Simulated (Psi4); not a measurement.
GaH$_{2}$O$_{2}$: geometry relaxation (part 1 of 4)

GaH$_{2}$O$_{2}$, multiplicity 2, computed with PBE0/def2-SVP, UKS, dispersion D4 (Psi4 1.11).

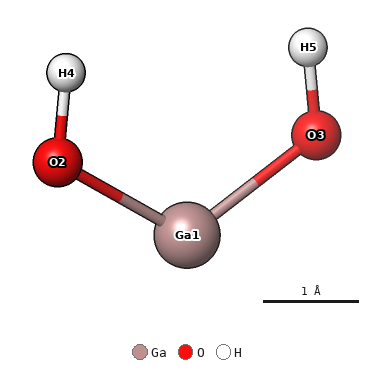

*The structure as given in the input (ball-and-stick view, seen at a tilt; atoms are numbered from 1 in the order of the input). Sticks mark near contacts.*

Bond lengths as drawn: Ga–O 1.79 Å and H–O 0.96 Å.

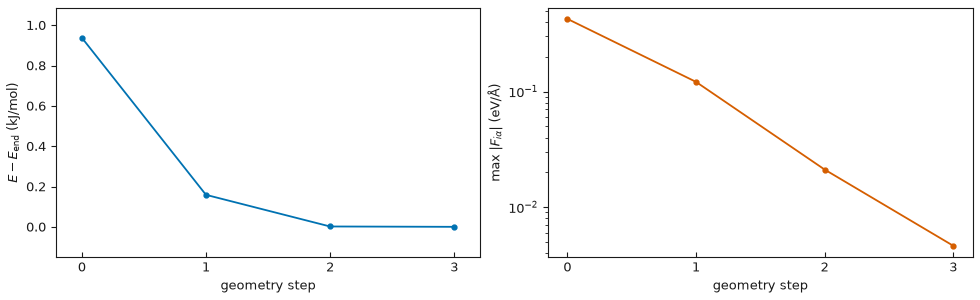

*Progress of the relaxation, step by step (steps are counted from 0).*

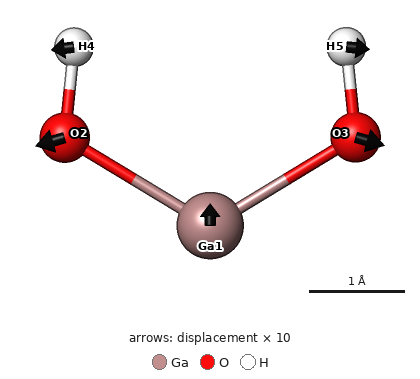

*The starting structure with the displacements as black arrows, magnified 10 times (ball-and-stick view, seen on its broad side). The two geometries are laid on each other by the best rigid fit.*

Over 3 geometry steps the energy falls by 0.94 kJ/mol. The largest force component goes from 0.43 to 0.0046 eV/Å. The largest moves after the best rigid fit, 0.033 Å, are those of O2 and O3. Largest moves by element: O 0.033 Å, H 0.025 Å, Ga 0.024 Å. Among the contacts that change: Ga1–O2 1.791 → 1.801 Å, O2–H4 0.959 → 0.965 Å. Among the angles that change: O2–Ga1–O3 117.5° → 120.3°. (Atoms are counted from 1 in the order of the input.)

The input that produced these results follows, with the program's output.

## Input file (run.py)
```python
import psi4

psi4.set_memory('1600 MB')
psi4.set_num_threads(1)
psi4.core.set_output_file('gah2o2.out', False)

with open('gah2o2.xyz') as f:
    atoms = ''.join(f.readlines()[2:])
molecule = psi4.geometry('0 2\n' + atoms + 'symmetry c1')

psi4.set_options(dict(reference='uks', geom_maxiter=50))

e, wfn = psi4.optimize('pbe0-d4/def2-SVP', return_wfn=True)
print('E =', round(e, 9))
molecule.save_xyz_file('final.xyz', False)
```

## File gah2o2.xyz
```
5
GaH2O2
Ga    -0.022300    -0.180400     0.314900
O      0.237900    -1.947500     0.443200
O     -0.435700     0.706800     1.814800
H      0.141200    -2.314500     1.323600
H     -0.490700     0.169600     2.607000
```

Launch command:
```bash
python run.py
```

## Output
```
gradient() will perform analytic gradient computation.

   => Loading Basis Set <=

    Name: DEF2-SVP
    Role: ORBITAL
    Keyword: BASIS

   => PBE0-D4(BJ,EEQ)ATM: Empirical Dispersion <=

        a1 =       0.400856
        a2 =       5.029288
       alp =      16.000000
        s6 =       1.000000
        s8 =       1.200655
        s9 =       1.000000
        ga =       3.000000
        gc =       2.000000
        wf =       6.000000

         ---------------------------------------------------------
                                   SCF
                              UKS Reference
                        1 Threads,   1525 MiB Core
         ---------------------------------------------------------

  ==> Geometry <==

    Molecular point group: c1
    Full point group: C1

    Geometry (in Angstrom), charge = 0, multiplicity = 2:

       Center              X                  Y                   Z               Mass
    ------------   -----------------  -----------------  -----------------  -----------------
         GA           0.026791786316     0.154200171682    -0.285332249598    68.925573500000
         O            0.286991786316    -1.612899828318    -0.157032249598    15.994914619570
         O           -0.386608213684     1.041400171682     1.214567750402    15.994914619570
         H            0.190291786316    -1.979899828318     0.723367750402     1.007825032230
         H           -0.441608213684     0.504200171682     2.006767750402     1.007825032230

  Running in c1 symmetry.

  Rotational constants: A =      0.70769  B =      0.21296  C =      0.16370 [cm^-1]
  Rotational constants: A =  21215.94657  B =   6384.30874  C =   4907.53383 [MHz]
  Nuclear repulsion =  183.220376682266533

  Charge       = 0
  Multiplicity = 2
  Electrons    = 49
  Nalpha       = 25
  Nbeta        = 24

  ==> Algorithm <==

  SCF Algorithm Type is DF.
  DIIS enabled.
  MOM disabled.
  Fractional occupation disabled.
  Guess Type is SAD.
  Energy threshold   = 1.00e-08
  Density threshold  = 1.00e-08
  Integral threshold = 1.00e-12

  ==> Primary Basis <==

  Basis Set: DEF2-SVP
    Blend: DEF2-SVP
    Number of shells: 30
    Number of basis functions: 70
    Number of Cartesian functions: 75
    Spherical Harmonics?: true
    Max angular momentum: 2

  ==> DFT Potential <==

   => LibXC <=

    Version 7.1.2

   => Composite Functional: PBE0-D4BJEEQATM <=

    PBE0-d4bjeeqatm Hyb-GGA Exchange-Correlation Functional

    Deriv               =              1
    GGA                 =           TRUE
    Meta                =          FALSE

    Exchange Hybrid     =           TRUE
    MP2 Hybrid          =          FALSE

   => Exchange Functionals <=

    0.7500   Perdew, Burke & Ernzerhof

   => Exact (HF) Exchange <=

    0.2500               HF

   => Correlation Functionals <=

    1.0000   Perdew, Burke & Ernzerhof

   => LibXC Density Thresholds  <==

    XC_HYB_GGA_XC_PBEH:  1.00E-15

   => Molecular Quadrature <=

    Radial Scheme          =       TREUTLER
    Pruning Scheme         =           NONE
    Nuclear Scheme         =       TREUTLER

    Blocking Scheme        =         OCTREE
    BS radius alpha        =              1
    Pruning alpha          =              1
    Radial Points          =             75
    Spherical Points       =            302
    Total Points           =         109087
    Total Blocks           =            867
    Max Points             =            256
    Max Functions          =             69
    Weights Tolerance      =       1.00E-15

   => Loading Basis Set <=

    Name: (DEF2-SVP AUX)
    Role: JKFIT
    Keyword: DF_BASIS_SCF

  ==> Integral Setup <==

  DFHelper Memory: AOs need 0.019 GiB; user supplied 0.947 GiB.
  SCF_SUBTYPE=INCORE selected. In-core MEM_DF algorithm will be used.
  Using in-core AOs.

  ==> MemDFJK: Density-Fitted J/K Matrices <==

    J tasked:                   Yes
    K tasked:                   Yes
    wK tasked:                   No
    Memory [MiB]:               970
    Algorithm:                 Core
    Schwarz Cutoff:           1E-12
    Mask sparsity (%):       1.1020
    Fitting Condition:        1E-10

   => Auxiliary Basis Set <=

  Basis Set: (DEF2-SVP AUX)
    Blend: DEF2-UNIVERSAL-JKFIT
    Number of shells: 122
    Number of basis functions: 456
    Number of Cartesian functions: 597
    Spherical Harmonics?: true
    Max angular momentum: 5

  Cached 100.0% of DFT collocation blocks in 0.170 [GiB].

  Minimum eigenvalue in the overlap matrix is 2.6143797551E-02.
  Reciprocal condition number of the overlap matrix is 6.3497216774E-03.
    Using symmetric orthogonalization.

  ==> Pre-Iterations <==

  SCF Guess: Superposition of Atomic Densities via on-the-fly atomic UHF (no occupation information).

   -------------------------
    Irrep   Nso     Nmo
   -------------------------
     A         70      70
   -------------------------
    Total      70      70
   -------------------------

  ==> Iterations <==

                           Total Energy        Delta E     RMS |[F,P]|

   @DF-UKS iter SAD: -2071.92772418905815   -2.07193e+03   0.00000e+00
   @DF-UKS iter   1: -2074.15423869323286   -2.22651e+00   3.51529e-02 ADIIS/DIIS
   @DF-UKS iter   2: -2048.88623777563998    2.52680e+01   1.38697e-01 ADIIS
   @DF-UKS iter   3: -2074.57100187811375   -2.56848e+01   3.64193e-02 ADIIS/DIIS
   @DF-UKS iter   4: -2075.73281534494618   -1.16181e+00   1.79446e-03 ADIIS/DIIS
   @DF-UKS iter   5: -2075.73022918849392    2.58616e-03   2.24630e-03 ADIIS/DIIS
   @DF-UKS iter   6: -2075.74007488401367   -9.84570e-03   1.72125e-04 ADIIS/DIIS
   @DF-UKS iter   7: -2075.74015087281896   -7.59888e-05   3.24727e-05 DIIS
   @DF-UKS iter   8: -2075.74015475195984   -3.87914e-06   7.36609e-06 DIIS
   @DF-UKS iter   9: -2075.74015519141903   -4.39459e-07   2.07845e-06 DIIS
   @DF-UKS iter  10: -2075.74015521728825   -2.58692e-08   9.54898e-07 DIIS
   @DF-UKS iter  11: -2075.74015521873889   -1.45064e-09   6.92999e-07 DIIS
   @DF-UKS iter  12: -2075.74015521983074   -1.09185e-09   8.21560e-08 DIIS
   @DF-UKS iter  13: -2075.74015521987121   -4.04725e-11   2.08033e-08 DIIS
   @DF-UKS iter  14: -2075.74015521987621   -5.00222e-12   2.80157e-09 DIIS
  Energy and wave function converged.

  ==> Post-Iterations <==

   Electrons on quadrature grid:
      Nalpha   =   25.0000120720 ; deviation = 1.207e-05
      Nbeta    =   24.0000121859 ; deviation = 1.219e-05
      Ntotal   =   49.0000242579 ; deviation = 2.426e-05

   @Spin Contamination Metric:   2.051452218E-03
   @S^2 Expected:                7.500000000E-01
   @S^2 Observed:                7.520514522E-01
   @S   Expected:                5.000000000E-01
   @S   Observed:                5.000000000E-01

    Orbital Energies [Eh]
    ---------------------

    Alpha Occupied:

       1A   -372.872880     2A    -46.038642     3A    -40.765375
       4A    -40.763303     5A    -40.761974     6A    -19.197983
       7A    -19.197976     8A     -5.570568     9A     -3.843273
      10A     -3.837938    11A     -3.834644    12A     -0.994009
      13A     -0.989127    14A     -0.867392    15A     -0.865843
      16A     -0.865826    17A     -0.861167    18A     -0.851279
      19A     -0.517992    20A     -0.489523    21A     -0.386537
      22A     -0.336628    23A     -0.323960    24A     -0.310445
      25A     -0.246656

    Alpha Virtual:

      26A     -0.023836    27A      0.029933    28A      0.058828
      29A      0.121860    30A      0.145901    31A      0.147982
      32A      0.271617    33A      0.330277    34A      0.330459
      35A      0.383468    36A      0.409248    37A      0.442206
      38A      0.544493    39A      0.608973    40A      0.687671
      41A      0.742379    42A      1.010846    43A      1.015949
      44A      1.051684    45A      1.061746    46A      1.143235
      47A      1.199463    48A      1.248833    49A      1.408688
      50A      1.457051    51A      1.501782    52A      1.638757
      53A      1.681067    54A      2.032245    55A      2.034257
      56A      2.048281    57A      2.073155    58A      2.100846
      59A      2.270341    60A      2.290499    61A      2.697077
      62A      2.700985    63A      2.880998    64A      2.933042
      65A      2.990710    66A      2.993771    67A      3.104313
      68A      3.180082    69A      3.729121    70A      3.752950

    Beta Occupied:

       1A   -372.871351     2A    -46.037798     3A    -40.765099
       4A    -40.762234     5A    -40.761094     6A    -19.195282
       7A    -19.195278     8A     -5.567585     9A     -3.840774
      10A     -3.834357    11A     -3.833865    12A     -0.987625
      13A     -0.983147    14A     -0.863474    15A     -0.862997
      16A     -0.861174    17A     -0.857422    18A     -0.847745
      19A     -0.502358    20A     -0.479439    21A     -0.382397
      22A     -0.333768    23A     -0.315451    24A     -0.309459

    Beta Virtual:

      25A     -0.117312    26A      0.004474    27A      0.041049
      28A      0.079302    29A      0.135996    30A      0.158556
      31A      0.171599    32A      0.290761    33A      0.347537
      34A      0.362968    35A      0.413672    36A      0.443129
      37A      0.460721    38A      0.568762    39A      0.616360
      40A      0.694220    41A      0.757130    42A      1.015745
      43A      1.019004    44A      1.056124    45A      1.063839
      46A      1.152141    47A      1.205501    48A      1.254334
      49A      1.413866    50A      1.459299    51A      1.504701
      52A      1.646779    53A      1.689459    54A      2.042214
      55A      2.047909    56A      2.066684    57A      2.083644
      58A      2.116566    59A      2.274110    60A      2.296564
      61A      2.702487    62A      2.706067    63A      2.885783
      64A      2.937876    65A      2.992975    66A      2.995785
      67A      3.112536    68A      3.187170    69A      3.732592
      70A      3.756801

    Final Occupation by Irrep:
              A
    DOCC [    24 ]
    SOCC [     1 ]
    NA   [    25 ]
    NB   [    24 ]

  @DF-UKS Final Energy: -2075.74015521987621

   => Energetics <=

    Nuclear Repulsion Energy =            183.2203766822665330
    One-Electron Energy =               -3257.9457836444589702
    Two-Electron Energy =                1068.9719353234688697
    DFT Exchange-Correlation Energy =     -69.9846419191028417
    Empirical Dispersion Energy =          -0.0020416620501775
    VV10 Nonlocal Energy =                  0.0000000000000000
    Total Energy =                      -2075.7401552198762147

  UHF NO Occupations:
  HONO-2 :   23  A 1.9996152
  HONO-1 :   24  A 1.9995555
  HONO-0 :   25  A 1.0000000
  LUNO+0 :   26  A 0.0004445
  LUNO+1 :   27  A 0.0003848
  LUNO+2 :   28  A 0.0000857
  LUNO+3 :   29  A 0.0000561

Computation Completed

Properties will be evaluated at   0.000000,   0.000000,   0.000000 [a0]

Properties computed using the SCF density matrix

 Multipole Moments:

 ------------------------------------------------------------------------------------
     Multipole            Electronic (a.u.)      Nuclear  (a.u.)        Total (a.u.)
 ------------------------------------------------------------------------------------

 L = 1.  Multiply by 2.5417464519 to convert [e a0] to [Debye]
 Dipole X            :          0.3708975           -0.4113980           -0.0405006
 Dipole Y            :          2.1414688           -2.3952120           -0.2537432
 Dipole Z            :         -3.9625163            4.4316341            0.4691178
 Magnitude           :                                                    0.5348807

 ------------------------------------------------------------------------------------

	total time  =         13 seconds =       0.22 minutes

         ------------------------------------------------------------
                                   SCF GRAD
         ------------------------------------------------------------

  ==> Geometry <==

    Molecular point group: c1
    Full point group: C1

    Geometry (in Angstrom), charge = 0, multiplicity = 2:

       Center              X                  Y                   Z               Mass
    ------------   -----------------  -----------------  -----------------  -----------------
         GA           0.026791786316     0.154200171682    -0.285332249598    68.925573500000
         O            0.286991786316    -1.612899828318    -0.157032249598    15.994914619570
         O           -0.386608213684     1.041400171682     1.214567750402    15.994914619570
         H            0.190291786316    -1.979899828318     0.723367750402     1.007825032230
         H           -0.441608213684     0.504200171682     2.006767750402     1.007825032230

  Nuclear repulsion =  183.220376682266533

  ==> Basis Set <==

  Basis Set: DEF2-SVP
    Blend: DEF2-SVP
    Number of shells: 30
    Number of basis functions: 70
    Number of Cartesian functions: 75
    Spherical Harmonics?: true
    Max angular momentum: 2

  ==> DFJKGrad: Density-Fitted SCF Gradients <==

    Gradient:                    1
    J tasked:                  Yes
    K tasked:                  Yes
    wK tasked:                  No
    Integrals threads:           1
    Memory [MiB]:             1144
    Schwarz Cutoff:          1E-12
    Fitting Condition:       1E-10

   => Auxiliary Basis Set <=

  Basis Set: (DEF2-SVP AUX)
    Blend: DEF2-UNIVERSAL-JKFIT
    Number of shells: 122
    Number of basis functions: 456
    Number of Cartesian functions: 597
    Spherical Harmonics?: true
    Max angular momentum: 5

   => Molecular Quadrature <=

    Radial Scheme          =       TREUTLER
    Pruning Scheme         =           NONE
    Nuclear Scheme         =       TREUTLER

    Blocking Scheme        =         OCTREE
    BS radius alpha        =              1
    Pruning alpha          =              1
    Radial Points          =             75
    Spherical Points       =            302
    Total Points           =         109087
    Total Blocks           =            867
    Max Points             =            256
    Max Functions          =             69
    Weights Tolerance      =       1.00E-15

  -Total Gradient:
     Atom            X                  Y                   Z
    ------   -----------------  -----------------  -----------------
       1        0.000072569844     0.000147249422    -0.000412565999
       2       -0.001890143292     0.002673581525     0.008088047343
       3        0.000872136227    -0.008270127410     0.002457326758
       4        0.000868958600     0.001220779591    -0.005953809800
       5        0.000091352664     0.004319532141    -0.004348967960

	total time  =          2 seconds =       0.03 minutes

    			-----------------------------------------

    			 OPTKING 3.0: for geometry optimizations

    			        with contributions from

    			-----------------------------------------

	                            ===> Fragment 1 <==

	 Z (Atomic Numbers)          Masses                          Geom
	      31.000000            68.925573          0.05062914  0.29139609 -0.53919981
	       8.000000            15.994915          0.54233588 -3.04793894 -0.29674794
	       8.000000            15.994915         -0.73058364  1.96796111  2.29520041
	       1.000000             1.007825          0.35959936 -3.74146843  1.36696694
	       1.000000             1.007825         -0.83451858  0.95280024  3.79224145

	 - Coordinate -           - BOHR/RAD -       - ANG/DEG -
	 R(1,2)           =         3.384039           1.790756
	 R(1,3)           =         3.384522           1.791012
	 R(2,4)           =         1.811718           0.958720
	 R(3,5)           =         1.811763           0.958744
	 B(1,2,4)         =         2.014052         115.396653
	 B(1,3,5)         =         2.012705         115.319509
	 B(2,1,3)         =         2.051448         117.539286
	 D(2,1,3,5)       =         0.002294           0.131439
	 D(3,1,2,4)       =        -0.004022          -0.230426
```

Run time: the Psi4 run behind this (5 atoms in its input) took 40 s of wall time on one thread of AMD EPYC 7R43 (Zen 3). The host was shared, so the time is rough.
